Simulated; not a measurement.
## Run report: WNH7F2, molecular dynamics (part 1 of 3)

System: WNH7F2.
Method: RKS PBE-D4/def2-SVP.

It belongs to a series of runs on one base structure; here: dynamics from the highest image of the converged band.

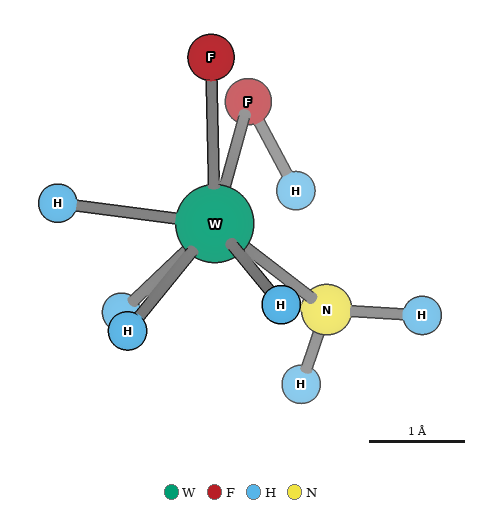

The starting structure (ball-and-stick view, seen at a tilt). Sticks mark near contacts.

The input:
```yaml
crystal:
  periodic: [false, false, false]
  atoms:
    - { symbol: W, position_ang: [0.507649, 0.040915, 0.007577] }
    - { symbol: F, position_ang: [1.174106, -0.138655, 2.246296] }
    - { symbol: F, position_ang: [1.170957, -1.724607, 0.057014] }
    - { symbol: H, position_ang: [-0.819951, 0.871532, 0.657453] }
    - { symbol: H, position_ang: [-0.70035, 0.310833, -1.14306] }
    - { symbol: H, position_ang: [-0.944626, -0.733981, 0.266015] }
    - { symbol: H, position_ang: [0.93202, 0.495905, -1.582802] }
    - { symbol: "N", position_ang: [1.160153, 1.804859, 0.852535] }
    - { symbol: H, position_ang: [2.08471, 2.136393, 0.534927] }
    - { symbol: H, position_ang: [0.577558, 2.605935, 1.112443] }
    - { symbol: H, position_ang: [1.279975, 0.885669, 1.954602] }
basis:
  gaussian: { orbitals: def2-SVP }
hamiltonian:
  xc: pbe
  dispersion: d4
md:
  timestep: 0.5
  n_steps: 200
  ensemble: nve
  temperature: 300.0
  initial_velocities: maxwell_boltzmann
  seed: 6238
```

Launched with:
```bash
dft run input.yaml --threads 2 --pin off --max-ram 3072MiB --backend cpu --events-out ev --progress --plain --runs-dir out
```

Output:
```
Engine: dft, aarch64-unknown-linux-gnu
Functional definition: PBE
  parameter kappa = 0.804
  parameter beta = 0.06672455060314922
  exchange = pbe_x(kappa = kappa, mu = beta*pi^2/3)
  correlation = pbe_c(beta = beta)
1181 factors; their error is unknown
mean field evaluation 1: about -8844.2742 eV, gradient 6.6e1 eV
mean field evaluation 2: about -8784.8427 eV, gradient 1.7e2 eV
mean field evaluation 4: about -8851.6805 eV, gradient 1.9e1 eV
mean field evaluation 8: about -8852.6534 eV, gradient 2.7e-1 eV
mean field evaluation 16: about -8852.5881 eV, gradient 2.6e-4 eV
mean field -8852.58811085 eV, -325.3266125740 hartree, gradient 3.8e-5 eV, S^2 0.000000; 0 other end points of the search recorded, 0 dependent functions left out
the calculation of the forces begins
reference -8852.58817863 eV, -325.3266150649 hartree; 23, 23 occupied and 86, 86 virtual orbitals, 1181 factors
md step     0: t =     0.00 fs  T =   300.0 K  F+E_penalty+E_count = -8852.79955988 eV  E_kin = 0.349002 eV  conserved = -8852.45055788 eV  (31 SCF iters)
these checks for a lower state are left out or cut short: starts, cluster_reference, orbital_swaps, neighbouring_geometries, increment
1181 factors; their error is unknown
mean field -8852.58519131 eV, -325.3265052831 hartree, gradient 1.0e-5 eV, S^2 0.000000; 0 other end points of the search recorded, 0 dependent functions left out
the calculation of the forces begins
reference -8852.58525913 eV, -325.3265077752 hartree; 23, 23 occupied and 86, 86 virtual orbitals, 1181 factors
md step     1: t =     0.50 fs  T =   297.3 K  F+E_penalty+E_count = -8852.79640927 eV  E_kin = 0.345893 eV  conserved = -8852.45051646 eV  (34 SCF iters, 9 dispersion substeps)
[... from here on the SCF iterations and repeated set-up lines of each step are left out, up to the last step ...]
md step     2: t =     1.00 fs  T =   289.8 K  F+E_penalty+E_count = -8852.78756388 eV  E_kin = 0.337148 eV  conserved = -8852.45041570 eV  (35 SCF iters, 9 dispersion substeps)
md step     3: t =     1.50 fs  T =   278.8 K  F+E_penalty+E_count = -8852.77458934 eV  E_kin = 0.324301 eV  conserved = -8852.45028865 eV  (35 SCF iters, 9 dispersion substeps)
md step     4: t =     2.00 fs  T =   265.9 K  F+E_penalty+E_count = -8852.75947000 eV  E_kin = 0.309297 eV  conserved = -8852.45017302 eV  (34 SCF iters, 9 dispersion substeps)
md step     5: t =     2.50 fs  T =   252.7 K  F+E_penalty+E_count = -8852.74402054 eV  E_kin = 0.293923 eV  conserved = -8852.45009733 eV  (35 SCF iters, 9 dispersion substeps)
md step     6: t =     3.00 fs  T =   240.1 K  F+E_penalty+E_count = -8852.72943177 eV  E_kin = 0.279358 eV  conserved = -8852.45007335 eV  (35 SCF iters, 9 dispersion substeps)
md step     7: t =     3.50 fs  T =   228.6 K  F+E_penalty+E_count = -8852.71608516 eV  E_kin = 0.265991 eV  conserved = -8852.45009380 eV  (35 SCF iters, 9 dispersion substeps)
md step     8: t =     4.00 fs  T =   217.9 K  F+E_penalty+E_count = -8852.70366583 eV  E_kin = 0.253528 eV  conserved = -8852.45013745 eV  (35 SCF iters, 9 dispersion substeps)
md step     9: t =     4.50 fs  T =   207.4 K  F+E_penalty+E_count = -8852.69149637 eV  E_kin = 0.241319 eV  conserved = -8852.45017786 eV  (34 SCF iters, 9 dispersion substeps)
md step    10: t =     5.00 fs  T =   196.6 K  F+E_penalty+E_count = -8852.67895398 eV  E_kin = 0.228761 eV  conserved = -8852.45019285 eV  (35 SCF iters, 9 dispersion substeps)
md step    11: t =     5.50 fs  T =   185.4 K  F+E_penalty+E_count = -8852.66581975 eV  E_kin = 0.215648 eV  conserved = -8852.45017216 eV  (34 SCF iters, 9 dispersion substeps)
md step    12: t =     6.00 fs  T =   173.9 K  F+E_penalty+E_count = -8852.65243172 eV  E_kin = 0.202309 eV  conserved = -8852.45012314 eV  (34 SCF iters, 9 dispersion substeps)
md step    13: t =     6.50 fs  T =   162.9 K  F+E_penalty+E_count = -8852.63956257 eV  E_kin = 0.189493 eV  conserved = -8852.45006973 eV  (34 SCF iters, 9 dispersion substeps)
md step    14: t =     7.00 fs  T =   153.0 K  F+E_penalty+E_count = -8852.62804479 eV  E_kin = 0.178002 eV  conserved = -8852.45004247 eV  (34 SCF iters, 9 dispersion substeps)
md step    15: t =     7.50 fs  T =   144.6 K  F+E_penalty+E_count = -8852.61830078 eV  E_kin = 0.168239 eV  conserved = -8852.45006204 eV  (34 SCF iters, 9 dispersion substeps)
md step    16: t =     8.00 fs  T =   137.5 K  F+E_penalty+E_count = -8852.61003079 eV  E_kin = 0.159906 eV  conserved = -8852.45012491 eV  (34 SCF iters, 9 dispersion substeps)
md step    17: t =     8.50 fs  T =   130.7 K  F+E_penalty+E_count = -8852.60227159 eV  E_kin = 0.152070 eV  conserved = -8852.45020174 eV  (35 SCF iters, 9 dispersion substeps)
md step    18: t =     9.00 fs  T =   123.4 K  F+E_penalty+E_count = -8852.59384519 eV  E_kin = 0.143593 eV  conserved = -8852.45025186 eV  (32 SCF iters, 9 dispersion substeps)
md step    19: t =     9.50 fs  T =   115.0 K  F+E_penalty+E_count = -8852.58398293 eV  E_kin = 0.133739 eV  conserved = -8852.45024429 eV  (34 SCF iters, 9 dispersion substeps)
md step    20: t =    10.00 fs  T =   105.4 K  F+E_penalty+E_count = -8852.57280164 eV  E_kin = 0.122628 eV  conserved = -8852.45017393 eV  (34 SCF iters, 9 dispersion substeps)
md step    21: t =    10.50 fs  T =    95.7 K  F+E_penalty+E_count = -8852.56138532 eV  E_kin = 0.111321 eV  conserved = -8852.45006414 eV  (34 SCF iters, 9 dispersion substeps)
md step    22: t =    11.00 fs  T =    87.2 K  F+E_penalty+E_count = -8852.55143012 eV  E_kin = 0.101474 eV  conserved = -8852.44995575 eV  (34 SCF iters, 9 dispersion substeps)
md step    23: t =    11.50 fs  T =    81.4 K  F+E_penalty+E_count = -8852.54461658 eV  E_kin = 0.094728 eV  conserved = -8852.44988884 eV  (34 SCF iters, 9 dispersion substeps)
md step    24: t =    12.00 fs  T =    79.2 K  F+E_penalty+E_count = -8852.54198537 eV  E_kin = 0.092098 eV  conserved = -8852.44988709 eV  (34 SCF iters, 9 dispersion substeps)
md step    25: t =    12.50 fs  T =    80.5 K  F+E_penalty+E_count = -8852.54356561 eV  E_kin = 0.093615 eV  conserved = -8852.44995012 eV  (34 SCF iters, 9 dispersion substeps)
md step    26: t =    13.00 fs  T =    84.5 K  F+E_penalty+E_count = -8852.54837541 eV  E_kin = 0.098319 eV  conserved = -8852.45005620 eV  (34 SCF iters, 9 dispersion substeps)
md step    27: t =    13.50 fs  T =    89.9 K  F+E_penalty+E_count = -8852.55475247 eV  E_kin = 0.104579 eV  conserved = -8852.45017297 eV  (34 SCF iters, 9 dispersion substeps)
md step    28: t =    14.00 fs  T =    95.1 K  F+E_penalty+E_count = -8852.56086089 eV  E_kin = 0.110593 eV  conserved = -8852.45026824 eV  (34 SCF iters, 9 dispersion substeps)
md step    29: t =    14.50 fs  T =    98.8 K  F+E_penalty+E_count = -8852.56520195 eV  E_kin = 0.114883 eV  conserved = -8852.45031847 eV  (34 SCF iters, 9 dispersion substeps)
md step    30: t =    15.00 fs  T =   100.3 K  F+E_penalty+E_count = -8852.56699109 eV  E_kin = 0.116678 eV  conserved = -8852.45031336 eV  (34 SCF iters, 9 dispersion substeps)
md step    31: t =    15.50 fs  T =    99.8 K  F+E_penalty+E_count = -8852.56631427 eV  E_kin = 0.116054 eV  conserved = -8852.45026010 eV  (34 SCF iters, 9 dispersion substeps)
md step    32: t =    16.00 fs  T =    97.8 K  F+E_penalty+E_count = -8852.56401103 eV  E_kin = 0.113829 eV  conserved = -8852.45018241 eV  (34 SCF iters, 9 dispersion substeps)
md step    33: t =    16.50 fs  T =    95.6 K  F+E_penalty+E_count = -8852.56129926 eV  E_kin = 0.111186 eV  conserved = -8852.45011336 eV  (34 SCF iters, 9 dispersion substeps)
md step    34: t =    17.00 fs  T =    93.8 K  F+E_penalty+E_count = -8852.55925811 eV  E_kin = 0.109176 eV  conserved = -8852.45008165 eV  (34 SCF iters, 9 dispersion substeps)
md step    35: t =    17.50 fs  T =    93.1 K  F+E_penalty+E_count = -8852.55838859 eV  E_kin = 0.108292 eV  conserved = -8852.45009631 eV  (34 SCF iters, 9 dispersion substeps)
md step    36: t =    18.00 fs  T =    93.1 K  F+E_penalty+E_count = -8852.55848208 eV  E_kin = 0.108342 eV  conserved = -8852.45014005 eV  (34 SCF iters, 9 dispersion substeps)
md step    37: t =    18.50 fs  T =    93.4 K  F+E_penalty+E_count = -8852.55888477 eV  E_kin = 0.108706 eV  conserved = -8852.45017855 eV  (33 SCF iters, 9 dispersion substeps)
md step    38: t =    19.00 fs  T =    93.6 K  F+E_penalty+E_count = -8852.55901640 eV  E_kin = 0.108836 eV  conserved = -8852.45018090 eV  (35 SCF iters, 9 dispersion substeps)
md step    39: t =    19.50 fs  T =    93.4 K  F+E_penalty+E_count = -8852.55884446 eV  E_kin = 0.108708 eV  conserved = -8852.45013682 eV  (34 SCF iters, 9 dispersion substeps)
md step    40: t =    20.00 fs  T =    93.7 K  F+E_penalty+E_count = -8852.55904587 eV  E_kin = 0.108984 eV  conserved = -8852.45006191 eV  (34 SCF iters, 9 dispersion substeps)
md step    41: t =    20.50 fs  T =    95.2 K  F+E_penalty+E_count = -8852.56077174 eV  E_kin = 0.110783 eV  conserved = -8852.44998913 eV  (34 SCF iters, 9 dispersion substeps)
md step    42: t =    21.00 fs  T =    99.0 K  F+E_penalty+E_count = -8852.56514439 eV  E_kin = 0.115192 eV  conserved = -8852.44995195 eV  (34 SCF iters, 9 dispersion substeps)
md step    43: t =    21.50 fs  T =   105.5 K  F+E_penalty+E_count = -8852.57274240 eV  E_kin = 0.122773 eV  conserved = -8852.44996894 eV  (34 SCF iters, 9 dispersion substeps)
md step    44: t =    22.00 fs  T =   114.6 K  F+E_penalty+E_count = -8852.58330796 eV  E_kin = 0.133270 eV  conserved = -8852.45003758 eV  (35 SCF iters, 9 dispersion substeps)
md step    45: t =    22.50 fs  T =   125.2 K  F+E_penalty+E_count = -8852.59577995 eV  E_kin = 0.145642 eV  conserved = -8852.45013772 eV  (33 SCF iters, 9 dispersion substeps)
md step    46: t =    23.00 fs  T =   136.1 K  F+E_penalty+E_count = -8852.60860471 eV  E_kin = 0.158364 eV  conserved = -8852.45024055 eV  (34 SCF iters, 9 dispersion substeps)
md step    47: t =    23.50 fs  T =   146.0 K  F+E_penalty+E_count = -8852.62018848 eV  E_kin = 0.169871 eV  conserved = -8852.45031779 eV  (33 SCF iters, 9 dispersion substeps)
md step    48: t =    24.00 fs  T =   153.9 K  F+E_penalty+E_count = -8852.62934603 eV  E_kin = 0.178998 eV  conserved = -8852.45034812 eV  (34 SCF iters, 9 dispersion substeps)
md step    49: t =    24.50 fs  T =   159.3 K  F+E_penalty+E_count = -8852.63563597 eV  E_kin = 0.185313 eV  conserved = -8852.45032248 eV  (34 SCF iters, 9 dispersion substeps)
md step    50: t =    25.00 fs  T =   162.7 K  F+E_penalty+E_count = -8852.63949805 eV  E_kin = 0.189250 eV  conserved = -8852.45024757 eV  (34 SCF iters, 9 dispersion substeps)
md step    51: t =    25.50 fs  T =   165.0 K  F+E_penalty+E_count = -8852.64213107 eV  E_kin = 0.191983 eV  conserved = -8852.45014849 eV  (35 SCF iters, 9 dispersion substeps)
md step    52: t =    26.00 fs  T =   167.6 K  F+E_penalty+E_count = -8852.64509182 eV  E_kin = 0.195029 eV  conserved = -8852.45006312 eV  (34 SCF iters, 9 dispersion substeps)
md step    53: t =    26.50 fs  T =   171.6 K  F+E_penalty+E_count = -8852.64970768 eV  E_kin = 0.199680 eV  conserved = -8852.45002755 eV  (34 SCF iters, 9 dispersion substeps)
md step    54: t =    27.00 fs  T =   177.5 K  F+E_penalty+E_count = -8852.65652596 eV  E_kin = 0.206468 eV  conserved = -8852.45005830 eV  (34 SCF iters, 9 dispersion substeps)
md step    55: t =    27.50 fs  T =   184.8 K  F+E_penalty+E_count = -8852.66506989 eV  E_kin = 0.214928 eV  conserved = -8852.45014189 eV  (34 SCF iters, 9 dispersion substeps)
md step    56: t =    28.00 fs  T =   192.4 K  F+E_penalty+E_count = -8852.67405204 eV  E_kin = 0.223811 eV  conserved = -8852.45024076 eV  (35 SCF iters, 9 dispersion substeps)
md step    57: t =    28.50 fs  T =   199.1 K  F+E_penalty+E_count = -8852.68194847 eV  E_kin = 0.231635 eV  conserved = -8852.45031343 eV  (33 SCF iters, 9 dispersion substeps)
md step    58: t =    29.00 fs  T =   204.0 K  F+E_penalty+E_count = -8852.68762864 eV  E_kin = 0.237291 eV  conserved = -8852.45033715 eV  (35 SCF iters, 9 dispersion substeps)
md step    59: t =    29.50 fs  T =   206.6 K  F+E_penalty+E_count = -8852.69071185 eV  E_kin = 0.240396 eV  conserved = -8852.45031589 eV  (35 SCF iters, 9 dispersion substeps)
md step    60: t =    30.00 fs  T =   207.4 K  F+E_penalty+E_count = -8852.69151136 eV  E_kin = 0.241237 eV  conserved = -8852.45027406 eV  (34 SCF iters, 9 dispersion substeps)
md step    61: t =    30.50 fs  T =   206.7 K  F+E_penalty+E_count = -8852.69066786 eV  E_kin = 0.240429 eV  conserved = -8852.45023906 eV  (34 SCF iters, 9 dispersion substeps)
md step    62: t =    31.00 fs  T =   205.0 K  F+E_penalty+E_count = -8852.68873128 eV  E_kin = 0.238505 eV  conserved = -8852.45022586 eV  (34 SCF iters, 9 dispersion substeps)
md step    63: t =    31.50 fs  T =   202.6 K  F+E_penalty+E_count = -8852.68592316 eV  E_kin = 0.235690 eV  conserved = -8852.45023283 eV  (34 SCF iters, 9 dispersion substeps)
md step    64: t =    32.00 fs  T =   199.3 K  F+E_penalty+E_count = -8852.68215508 eV  E_kin = 0.231908 eV  conserved = -8852.45024679 eV  (35 SCF iters, 9 dispersion substeps)
md step    65: t =    32.50 fs  T =   195.1 K  F+E_penalty+E_count = -8852.67722577 eV  E_kin = 0.226973 eV  conserved = -8852.45025306 eV  (35 SCF iters, 9 dispersion substeps)
md step    66: t =    33.00 fs  T =   189.8 K  F+E_penalty+E_count = -8852.67105267 eV  E_kin = 0.220811 eV  conserved = -8852.45024126 eV  (34 SCF iters, 9 dispersion substeps)
md step    67: t =    33.50 fs  T =   183.6 K  F+E_penalty+E_count = -8852.66383429 eV  E_kin = 0.213626 eV  conserved = -8852.45020876 eV  (35 SCF iters, 9 dispersion substeps)
md step    68: t =    34.00 fs  T =   177.0 K  F+E_penalty+E_count = -8852.65609684 eV  E_kin = 0.205937 eV  conserved = -8852.45016030 eV  (35 SCF iters, 9 dispersion substeps)
md step    69: t =    34.50 fs  T =   170.6 K  F+E_penalty+E_count = -8852.64862148 eV  E_kin = 0.198514 eV  conserved = -8852.45010756 eV  (35 SCF iters, 9 dispersion substeps)
md step    70: t =    35.00 fs  T =   165.2 K  F+E_penalty+E_count = -8852.64225376 eV  E_kin = 0.192185 eV  conserved = -8852.45006925 eV  (34 SCF iters, 9 dispersion substeps)
md step    71: t =    35.50 fs  T =   161.2 K  F+E_penalty+E_count = -8852.63760974 eV  E_kin = 0.187543 eV  conserved = -8852.45006641 eV  (34 SCF iters, 9 dispersion substeps)
md step    72: t =    36.00 fs  T =   158.7 K  F+E_penalty+E_count = -8852.63475547 eV  E_kin = 0.184643 eV  conserved = -8852.45011288 eV  (35 SCF iters, 9 dispersion substeps)
md step    73: t =    36.50 fs  T =   157.1 K  F+E_penalty+E_count = -8852.63301511 eV  E_kin = 0.182814 eV  conserved = -8852.45020157 eV  (34 SCF iters, 9 dispersion substeps)
md step    74: t =    37.00 fs  T =   155.4 K  F+E_penalty+E_count = -8852.63109678 eV  E_kin = 0.180797 eV  conserved = -8852.45029968 eV  (35 SCF iters, 9 dispersion substeps)
md step    75: t =    37.50 fs  T =   152.4 K  F+E_penalty+E_count = -8852.62760936 eV  E_kin = 0.177253 eV  conserved = -8852.45035671 eV  (35 SCF iters, 9 dispersion substeps)
md step    76: t =    38.00 fs  T =   147.4 K  F+E_penalty+E_count = -8852.62182090 eV  E_kin = 0.171490 eV  conserved = -8852.45033064 eV  (33 SCF iters, 9 dispersion substeps)
md step    77: t =    38.50 fs  T =   141.0 K  F+E_penalty+E_count = -8852.61427202 eV  E_kin = 0.164056 eV  conserved = -8852.45021619 eV  (33 SCF iters, 9 dispersion substeps)
md step    78: t =    39.00 fs  T =   134.8 K  F+E_penalty+E_count = -8852.60682146 eV  E_kin = 0.156763 eV  conserved = -8852.45005832 eV  (34 SCF iters, 9 dispersion substeps)
md step    79: t =    39.50 fs  T =   130.7 K  F+E_penalty+E_count = -8852.60194265 eV  E_kin = 0.152008 eV  conserved = -8852.44993467 eV  (35 SCF iters, 9 dispersion substeps)
md step    80: t =    40.00 fs  T =   130.3 K  F+E_penalty+E_count = -8852.60154743 eV  E_kin = 0.151635 eV  conserved = -8852.44991231 eV  (35 SCF iters, 9 dispersion substeps)
md step    81: t =    40.50 fs  T =   134.1 K  F+E_penalty+E_count = -8852.60598201 eV  E_kin = 0.155976 eV  conserved = -8852.45000638 eV  (35 SCF iters, 9 dispersion substeps)
md step    82: t =    41.00 fs  T =   140.7 K  F+E_penalty+E_count = -8852.61379968 eV  E_kin = 0.163627 eV  conserved = -8852.45017223 eV  (35 SCF iters, 9 dispersion substeps)
md step    83: t =    41.50 fs  T =   147.9 K  F+E_penalty+E_count = -8852.62242564 eV  E_kin = 0.172090 eV  conserved = -8852.45033606 eV  (34 SCF iters, 9 dispersion substeps)
md step    84: t =    42.00 fs  T =   153.7 K  F+E_penalty+E_count = -8852.62927252 eV  E_kin = 0.178835 eV  conserved = -8852.45043737 eV  (35 SCF iters, 9 dispersion substeps)
md step    85: t =    42.50 fs  T =   156.6 K  F+E_penalty+E_count = -8852.63268174 eV  E_kin = 0.182229 eV  conserved = -8852.45045225 eV  (35 SCF iters, 9 dispersion substeps)
md step    86: t =    43.00 fs  T =   156.4 K  F+E_penalty+E_count = -8852.63232176 eV  E_kin = 0.181930 eV  conserved = -8852.45039185 eV  (35 SCF iters, 9 dispersion substeps)
md step    87: t =    43.50 fs  T =   153.7 K  F+E_penalty+E_count = -8852.62905174 eV  E_kin = 0.178766 eV  conserved = -8852.45028560 eV  (35 SCF iters, 9 dispersion substeps)
md step    88: t =    44.00 fs  T =   149.8 K  F+E_penalty+E_count = -8852.62448347 eV  E_kin = 0.174318 eV  conserved = -8852.45016571 eV  (35 SCF iters, 9 dispersion substeps)
md step    89: t =    44.50 fs  T =   146.5 K  F+E_penalty+E_count = -8852.62047255 eV  E_kin = 0.170413 eV  conserved = -8852.45006002 eV  (35 SCF iters, 9 dispersion substeps)
md step    90: t =    45.00 fs  T =   145.0 K  F+E_penalty+E_count = -8852.61866700 eV  E_kin = 0.168677 eV  conserved = -8852.44998991 eV  (35 SCF iters, 9 dispersion substeps)
md step    91: t =    45.50 fs  T =   146.3 K  F+E_penalty+E_count = -8852.62016051 eV  E_kin = 0.170193 eV  conserved = -8852.44996790 eV  (35 SCF iters, 9 dispersion substeps)
md step    92: t =    46.00 fs  T =   150.7 K  F+E_penalty+E_count = -8852.62528553 eV  E_kin = 0.175289 eV  conserved = -8852.44999603 eV  (35 SCF iters, 9 dispersion substeps)
md step    93: t =    46.50 fs  T =   157.8 K  F+E_penalty+E_count = -8852.63358429 eV  E_kin = 0.183521 eV  conserved = -8852.45006358 eV  (35 SCF iters, 9 dispersion substeps)
md step    94: t =    47.00 fs  T =   166.6 K  F+E_penalty+E_count = -8852.64397903 eV  E_kin = 0.193828 eV  conserved = -8852.45015087 eV  (35 SCF iters, 9 dispersion substeps)
md step    95: t =    47.50 fs  T =   176.1 K  F+E_penalty+E_count = -8852.65507979 eV  E_kin = 0.204842 eV  conserved = -8852.45023826 eV  (35 SCF iters, 9 dispersion substeps)
md step    96: t =    48.00 fs  T =   185.0 K  F+E_penalty+E_count = -8852.66549534 eV  E_kin = 0.215181 eV  conserved = -8852.45031412 eV  (34 SCF iters, 9 dispersion substeps)
md step    97: t =    48.50 fs  T =   192.3 K  F+E_penalty+E_count = -8852.67402918 eV  E_kin = 0.223655 eV  conserved = -8852.45037419 eV  (34 SCF iters, 9 dispersion substeps)
md step    98: t =    49.00 fs  T =   197.2 K  F+E_penalty+E_count = -8852.67976675 eV  E_kin = 0.229354 eV  conserved = -8852.45041270 eV  (34 SCF iters, 9 dispersion substeps)
md step    99: t =    49.50 fs  T =   199.2 K  F+E_penalty+E_count = -8852.68217910 eV  E_kin = 0.231764 eV  conserved = -8852.45041460 eV  (34 SCF iters, 9 dispersion substeps)
md step   100: t =    50.00 fs  T =   198.5 K  F+E_penalty+E_count = -8852.68134110 eV  E_kin = 0.230978 eV  conserved = -8852.45036279 eV  (34 SCF iters, 9 dispersion substeps)
md step   101: t =    50.50 fs  T =   195.9 K  F+E_penalty+E_count = -8852.67815998 eV  E_kin = 0.227903 eV  conserved = -8852.45025736 eV  (34 SCF iters, 9 dispersion substeps)
md step   102: t =    51.00 fs  T =   192.7 K  F+E_penalty+E_count = -8852.67433397 eV  E_kin = 0.224203 eV  conserved = -8852.45013084 eV  (33 SCF iters, 9 dispersion substeps)
md step   103: t =    51.50 fs  T =   190.7 K  F+E_penalty+E_count = -8852.67183919 eV  E_kin = 0.221800 eV  conserved = -8852.45003878 eV  (34 SCF iters, 9 dispersion substeps)
```

The PBE-D4/def2-SVP dynamics run behind this (11 atoms in its input) took 6.7 min (wall time) on 2 threads of Arm Neoverse V2, with a peak memory of 0.16 GiB. The host was shared, and the program was a development build.
